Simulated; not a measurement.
# A low-energy model for K2AgCl6 (started from the K2PtCl6 type) (Fm-3m): bands, U and J, part 2 of 2

How strongly is the local Coulomb interaction screened in K2AgCl6 (started from the K2PtCl6 type) (Fm-3m)?

Non-magnetic LDA, then constrained RPA, plane waves, PAW.

So far: Set-up; LDA bands and orbital weights.

The structure was built from a prototype and need not be the compound's stable phase.

## 3. Constrained RPA: Ag d + anion p, bands v22 to c1, 2×2×2 mesh, medium accuracy

Constrained RPA screens the interaction with every transition except those inside the target bands, which a later many-body model would treat itself.

This step: constrained RPA on LDA, plane waves, PAW.

The input, input.yaml:

```yaml
crystal:
  lattice:
    - [4.68802023, 0.0, 4.68802023]
    - [4.68802023, 4.68802023, 0.0]
    - [0.0, 4.68802023, 4.68802023]
  atoms:
    - { symbol: K, position: [0.25, 0.25, 0.25] }
    - { symbol: K, position: [0.75, 0.75, 0.75] }
    - { symbol: Ag, position: [0.0, 0.0, 0.0] }
    - { symbol: Cl, position: [0.2530415075, 0.2530415075, 0.7469584925] }
    - { symbol: Cl, position: [0.7469584925, 0.7469584925, 0.2530415075] }
    - { symbol: Cl, position: [0.2530415075, 0.7469584925, 0.2530415075] }
    - { symbol: Cl, position: [0.7469584925, 0.2530415075, 0.7469584925] }
    - { symbol: Cl, position: [0.7469584925, 0.2530415075, 0.2530415075] }
    - { symbol: Cl, position: [0.2530415075, 0.7469584925, 0.7469584925] }
kpoints:
  mp_grid: { grid: [4, 4, 4] }
hamiltonian:
  xc: lda
scf:
  occupations: { method: gaussian, width: 0.08 }
  n_extra_bands: 19
  max_iter: 150
  lower_state_search: "off"
output:
  crpa:
    kmesh: [2, 2, 2]
    target_bands: [v22, c1]
    projections: [{ species: Ag, l: d, shell: 4 }, { species: Cl, l: p, shell: 3 }]
  local_orbitals:
    kmesh: [4, 4, 4]
    orbitals: [{ species: Ag, l: d, shell: 4 }, { species: Cl, l: p, shell: 3 }]
    window: { bands: [v22, c1] }
    seedname: lo
```

Launch:

```console
> dft run input.yaml --threads 4 --pin off --max-ram 14745MiB --backend cpu --events-out ev --progress --plain --runs-dir out
```

Numbers of over 12 decimals in the logs are rounded to 6 here.

The program printed:

```text
[...]
Crystal: 9 atoms, lattice volume = 206.062 Å³
Basis set: ecut = 420 eV, 4015 PW (Γ)
Bands: 59, of which v1, the nominal top of the filled ones, is band 40 counted from 1 (39 counted from 0)
Symmetry: 48 space group operations
[...]
k-points: 8 of 64
[...]
SCF iter   1: F=—  HF=-16723.988152 eV  |F-HF|=—  |Δ(HF+E_count)|=         —  Δρ=7.15e-3  dr2=8.86e-2  ethr=1.77e-3  ⟨swp⟩=7.0  Hψ=2116  notcnv=0  defer=51
[...]
SCF iter   7: F=-16723.959677 eV  HF=-16723.959677 eV  |F-HF|=1.38e-8  |Δ(HF+E_count)|=   6.72e-9  Δρ=3.07e-6  dr2=2.06e-8  ethr=1.27e-10  ⟨swp⟩=15.4  Hψ=2274  notcnv=0
SCF 1 converged in 7 iterations: F = -16723.959677 eV  dr2 = 2.06e-8
[...]
NSCF: frozen V_eff on 11 k-points
[...]
cRPA screening: q 1/8
cRPA screening: q 2/8
cRPA screening: q 5/8 (q-point 4)
cRPA screening: q 8/8
SCF converged after 7 iterations
Free energy (F): -16723.959677 eV
[...]
Internal energy: -16723.950972 eV  (E = F + TS)
E sigma→0 (E₀):  -16723.955324 eV
Entropy (-TS):   -0.008705 eV (-0.967 meV/atom)
Fermi energy:    4.186803 eV
[...]
--- Band table (eV; the first three rows and the last of 8) ---
  k-point 0: bands = [... 36 lower, 3.8612, 3.8612, 3.8612, 4.9637, 4.9637, 9.2367, 9.6464, 10.3546, ... 15 higher]
  k-point 1: bands = [... 36 lower, 3.5495, 3.5495, 3.6902, 4.7526, 4.7526, 9.8377, 10.3895, 10.8546, ... 15 higher]
  k-point 2: bands = [... 36 lower, 3.3305, 3.4132, 3.4132, 4.6153, 4.6153, 10.9477, 11.0576, 11.3205, ... 15 higher]
  k-point 7: bands = [... 36 lower, 3.0462, 3.4134, 3.4134, 4.0454, 4.6582, 11.7206, 12.1157, 12.1157, ... 15 higher]
--- cRPA (band scheme, projected local orbitals): target bands 19..41 (1-based), 23 Wannier function(s), 2×2×2 mesh, 82 bands' worth read of 87 solved, ecut_chi 136.0 eV, v(q+G=0) probe_charge, pair densities all_electron ---
  bands read: the sum over 82 bands ends inside a degenerate multiplet in 1 slot, whose members it reads at an even weight; the widest, k=0: bands 82 to 83 (counted from 1) at 1/2 each
  χ-basis size per q: N_G = 725..754
  window electrons = 43.0000, filled by tetrahedron_uncorrected; constrained ε̄⁻¹(q = 0, 0) head = 0.375961; min gauge Gram eig = 0.7271
  Kanamori averages over each shell's own Wannier functions (sites counted from 0, functions from 1):
  Each shell's averages of U are screened by what lies outside the whole window alone: parameters of one model of all the shells.
    Site 2, 4D, 5 of 5 d orbitals (Wannier functions 1, 2, 3, 4, 5; wannier90's mr 1, 2, 3, 4, 5):
      screened: U = 7.9322 eV, U' = 6.7849 eV, J = 0.5711 eV
      screened, to within: U = 8.4e-3 eV, U' = 8.4e-3 eV, J = 8.3e-4 eV
      bare: V = 19.1307 eV, V' = 17.6564 eV, J = 0.7317 eV
    Site 3, 3P, 3 of 3 p orbitals (Wannier functions 6, 7, 8; wannier90's mr 1, 2, 3):
      screened: U = 6.3990 eV, U' = 5.3565 eV, J = 0.5153 eV
      screened, to within: U = 6.9e-3 eV, U' = 6.9e-3 eV, J = 6.9e-4 eV
      bare: V = 13.8732 eV, V' = 12.3649 eV, J = 0.7472 eV
    Site 4, 3P, 3 of 3 p orbitals (Wannier functions 9, 10, 11; wannier90's mr 1, 2, 3):
      screened: U = 6.3990 eV, U' = 5.3565 eV, J = 0.5153 eV
      screened, to within: U = 6.9e-3 eV, U' = 6.9e-3 eV, J = 6.9e-4 eV
      bare: V = 13.8732 eV, V' = 12.3649 eV, J = 0.7472 eV
    Site 5, 3P, 3 of 3 p orbitals (Wannier functions 12, 13, 14; wannier90's mr 1, 2, 3):
      screened: U = 6.3990 eV, U' = 5.3565 eV, J = 0.5153 eV
      screened, to within: U = 6.9e-3 eV, U' = 6.9e-3 eV, J = 6.9e-4 eV
      bare: V = 13.8732 eV, V' = 12.3649 eV, J = 0.7472 eV
    Site 6, 3P, 3 of 3 p orbitals (Wannier functions 15, 16, 17; wannier90's mr 1, 2, 3):
      screened: U = 6.3990 eV, U' = 5.3565 eV, J = 0.5153 eV
      screened, to within: U = 6.9e-3 eV, U' = 6.9e-3 eV, J = 6.9e-4 eV
      bare: V = 13.8732 eV, V' = 12.3649 eV, J = 0.7472 eV
    Site 7, 3P, 3 of 3 p orbitals (Wannier functions 18, 19, 20; wannier90's mr 1, 2, 3):
      screened: U = 6.3990 eV, U' = 5.3565 eV, J = 0.5153 eV
      screened, to within: U = 6.9e-3 eV, U' = 6.9e-3 eV, J = 6.9e-4 eV
      bare: V = 13.8732 eV, V' = 12.3649 eV, J = 0.7472 eV
    Site 8, 3P, 3 of 3 p orbitals (Wannier functions 21, 22, 23; wannier90's mr 1, 2, 3):
      screened: U = 6.3990 eV, U' = 5.3565 eV, J = 0.5153 eV
      screened, to within: U = 6.9e-3 eV, U' = 6.9e-3 eV, J = 6.9e-4 eV
      bare: V = 13.8732 eV, V' = 12.3649 eV, J = 0.7472 eV
  Hermiticity witness max|P − P†| over intra, direct and exchange elements: 2.31e-14 eV (screened), 3.55e-15 eV (bare)
  Reality witness max|Im| over intra, direct and exchange elements: 2.29e-11 eV (screened), 1.31e-13 eV (bare)
```

Wall time 2.5 min (4 threads of Arm Neoverse V2, shared host); peak memory 1.6 GiB.

This step gave:

```
U                                                 : 7.932 eV
U prime (inter-orbital)                           : 6.785 eV
J                                                 : 0.5711 eV
bare V                                            : 19.13 eV
bare J                                            : 0.7317 eV
stated bound on U                                 : 0.008328 eV
U over bare V                                     : 0.4146
electrons in the window                           : 43.00
head of the constrained inverse dielectric matrix : 0.3760
least eigenvalue of the projection's overlap      : 0.7271
target functions                                  : 23
bands in the sums                                 : 82
r.m.s. miss of the model bands                    : 3.91e-4 eV
width of the target bands                         : 6.907 eV
weight of the projected orbitals in the window    : 0.9662
```

On the Ag d shell, screening brings the on-site interaction from 19.1 eV down to U = 7.93 eV.

Kanamori averages over each shell's functions. Crpa shells, by row:

| site | element | shell | orbitals | U (eV) | U' (eV) | J (eV) | bare V (eV) | bare V' (eV) | bare J (eV) | bound on U (eV) |
| --- | --- | --- | --- | --- | --- | --- | --- | --- | --- | --- |
| 3 | Ag | 4D | 5 | 7.932 | 6.785 | 0.5711 | 19.13 | 17.66 | 0.7317 | 0.008328 |
| 4 | Cl | 3P | 3 | 6.399 | 5.356 | 0.5153 | 13.87 | 12.36 | 0.7472 | 0.006806 |
| 5 | Cl | 3P | 3 | 6.399 | 5.356 | 0.5153 | 13.87 | 12.36 | 0.7472 | 0.006806 |
| 6 | Cl | 3P | 3 | 6.399 | 5.356 | 0.5153 | 13.87 | 12.36 | 0.7472 | 0.006806 |
| 7 | Cl | 3P | 3 | 6.399 | 5.356 | 0.5153 | 13.87 | 12.36 | 0.7472 | 0.006806 |
| 8 | Cl | 3P | 3 | 6.399 | 5.356 | 0.5153 | 13.87 | 12.36 | 0.7472 | 0.006806 |
| 9 | Cl | 3P | 3 | 6.399 | 5.356 | 0.5153 | 13.87 | 12.36 | 0.7472 | 0.006806 |

Projected local orbitals of the target window. The electronic bands at the labelled points (eV, zero at the Fermi level; # counts the bands kept):

| point | #18 | #19 | #20 | #21 | #22 | #23 |
| --- | --- | --- | --- | --- | --- | --- |
| Γ | -0.75 | -0.33 | -0.33 | -0.33 | 0.78 | 0.78 |
| X | -1.14 | -1.02 | -1.02 | -0.78 | -0.36 | 0.76 |
| U | -1.08 | -1.02 | -0.99 | -0.59 | -0.26 | 0.57 |
| jump to K | -1.08 | -1.02 | -0.99 | -0.59 | -0.26 | 0.57 |
| Γ | -0.75 | -0.33 | -0.33 | -0.33 | 0.78 | 0.78 |
| L | -0.89 | -0.86 | -0.77 | -0.77 | 0.43 | 0.43 |
| W | -1.19 | -1.14 | -0.77 | -0.77 | -0.14 | 0.47 |
| X | -1.14 | -1.02 | -1.02 | -0.78 | -0.36 | 0.76 |

The same for Kohn-Sham, solved directly:

| point | #18 | #19 | #20 | #21 | #22 | #23 |
| --- | --- | --- | --- | --- | --- | --- |
| Γ | -0.75 | -0.33 | -0.33 | -0.33 | 0.78 | 0.78 |
| X | -1.14 | -1.02 | -1.02 | -0.78 | -0.36 | 0.76 |
| U | -1.08 | -1.02 | -0.98 | -0.59 | -0.26 | 0.57 |
| K | -1.08 | -1.02 | -0.98 | -0.59 | -0.26 | 0.57 |
| Γ | -0.75 | -0.33 | -0.33 | -0.33 | 0.78 | 0.78 |
| L | -0.89 | -0.86 | -0.77 | -0.77 | 0.43 | 0.43 |
| W | -1.19 | -1.14 | -0.77 | -0.77 | -0.14 | 0.47 |
| X | -1.14 | -1.02 | -1.02 | -0.78 | -0.36 | 0.76 |

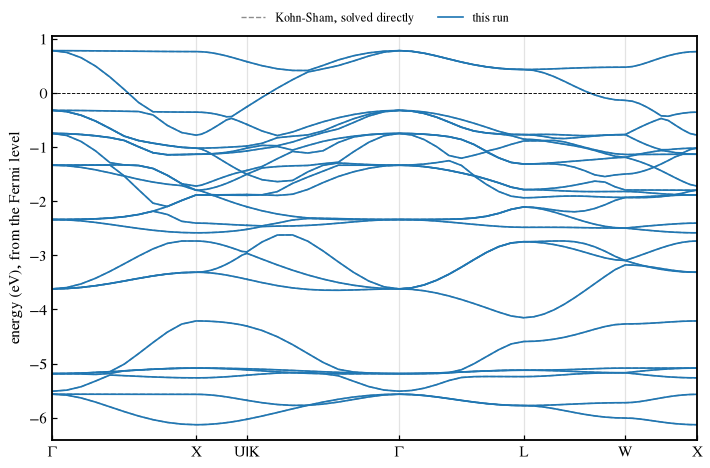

Electronic bands along the path; dashed: Kohn-Sham, solved directly.

Onsite levels, by row:

| orbital | level less Fermi level (eV) |
| --- | --- |
| Ag3 dz2 | -4.239 |
| Ag3 dxz | -4.602 |
| Ag3 dyz | -4.602 |
| Ag3 dx2-y2 | -4.239 |
| Ag3 dxy | -4.602 |
| Cl4 pz | -1.778 |
| Cl4 px | -2.501 |
| Cl4 py | -1.778 |
| Cl5 pz | -1.778 |
| Cl5 px | -2.501 |
| Cl5 py | -1.778 |
| Cl6 pz | -2.501 |
| Cl6 px | -1.778 |
| Cl6 py | -1.778 |
| Cl7 pz | -2.501 |
| Cl7 px | -1.778 |
| Cl7 py | -1.778 |
| Cl8 pz | -1.778 |
| Cl8 px | -1.778 |
| Cl8 py | -2.501 |
| Cl9 pz | -1.778 |
| Cl9 px | -1.778 |
| Cl9 py | -2.501 |

Largest distinct elements between sites. Hoppings, by row:

| from | to | cell | distance (Å) | t (eV) |
| --- | --- | --- | --- | --- |
| Ag3 dz2 | Cl6 pz | 0 -1 0 | 2.373 | 1.479 |
| Ag3 dx2-y2 | Cl4 px | 0 0 -1 | 2.373 | 1.28 |
| Cl9 py | Ag3 dz2 | 0 1 1 | 2.373 | 0.7393 |
| Cl5 py | Ag3 dxy | 1 1 0 | 2.373 | 0.6127 |
| Cl5 px | Cl7 pz | 0 1 -1 | 3.355 | -0.5324 |
| Cl9 pz | Cl6 py | 0 0 0 | 3.275 | 0.3546 |
| Cl6 px | Cl4 pz | 0 1 -1 | 3.355 | -0.3226 |
| Cl7 pz | Cl9 py | 0 0 0 | 3.275 | -0.3106 |
| Cl6 px | Cl5 px | -1 0 0 | 3.355 | 0.2681 |
| Cl6 py | Cl9 py | 0 0 0 | 3.275 | 0.2455 |
| Cl8 py | Cl9 py | 1 -1 -1 | 4.745 | -0.0904 |
| Cl6 px | Cl8 px | -1 1 0 | 3.355 | -0.0876 |

## 4. What came out

| Property | Result |
| --- | --- |
| Ag d + anion p | U 7.93 eV, U′ 6.78 eV, J 0.57 eV, bare V 19.1 eV |
| method | constrained RPA on non-magnetic LDA, 2×2×2 mesh, static; search for lower states off |

What this shows: For Ag d + anion p, screening cuts the on-site interaction from 19.13 eV to 7.93 eV (41 %), while J goes only from 0.73 eV to 0.57 eV: the monopole is screened far more than the multipoles. U − 2J differs from U′ by +0.01 eV, so the Kanamori relation holds well. The parent state is non-magnetic and the interaction static (zero frequency); U depends on the window and the orbitals, so it belongs to this model alone. The bands cross the Fermi level under this constraint, which need not be the crystal's state: magnetic order, correlation or a lattice distortion may open a gap. A window that holds the anion p bands defines a model with explicit ligands; its U belongs to that model and is not the U of DFT+U. Coarse meshes can leave U off its limit, most where the target bands are metallic.

[Paths, hosts, dates, memory and timing lines, banners, echoed tables and standing remarks are left out of the program output.]

[Logs are printed without paths, hosts, clocks, repeated set-up lines and the standing remarks that a program may print on its own settings, such as how far it seeks lower states.]

[Runs of the session that timed out or met a known fault of the program may be left out.]

[Hosts, paths, dates, database ids (printed as entryN), source tags and the programs' standing remarks are cut or masked in the printed files.]
